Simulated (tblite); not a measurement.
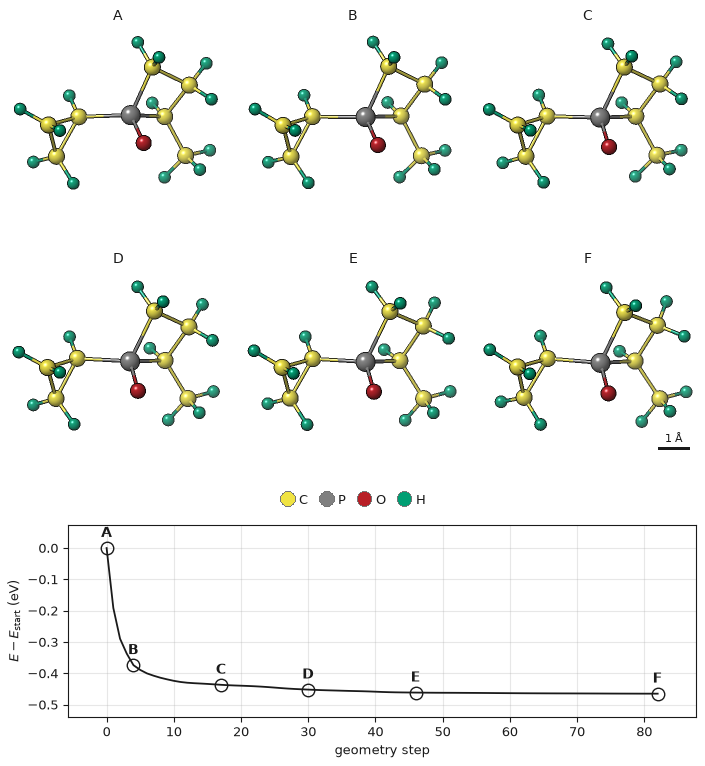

Frames of a relaxation of C$_{7}$H$_{13}$OP, marked on the history of the run. Style: ball-and-stick. Shown at a tilt.

Computed with GFN2-xTB geometry optimisation, gas phase (tblite 0.8.0). 

What happens along the run?

The largest move after the best rigid fit is that of an H atom, 0.45 Å. Largest moves by element: H 0.45 Å, O 0.31 Å, C 0.22 Å, P 0.19 Å. Some distances before and after: C–P 1.753 → 1.857 Å, C–P 1.778 → 1.868 Å, C–P 1.761 → 1.821 Å, C–C 1.577 → 1.546 Å. Bond angles that change, for instance: C–P–O 110.4° → 117.6°, C–P–O 111.2° → 117.8°, C–C–P 83.4° → 88.7°. The energy falls by 0.465 eV in 82 geometry steps. The run took 0.51 s on 1 thread of Intel(R) Xeon(R) 6975P-C, on a shared host. From step 0 to 4: P and O atoms move most (0.09 Å), energy −0.374 eV. From step 4 to 17: the O atom moves most (0.14 Å), energy −0.063 eV. From step 17 to 30: an H atom moves most (0.16 Å), energy −0.015 eV. From step 30 to 46: an H atom moves most (0.13 Å), energy −0.010 eV. From step 46 to 82: an H atom moves most (0.12 Å), energy −0.004 eV.
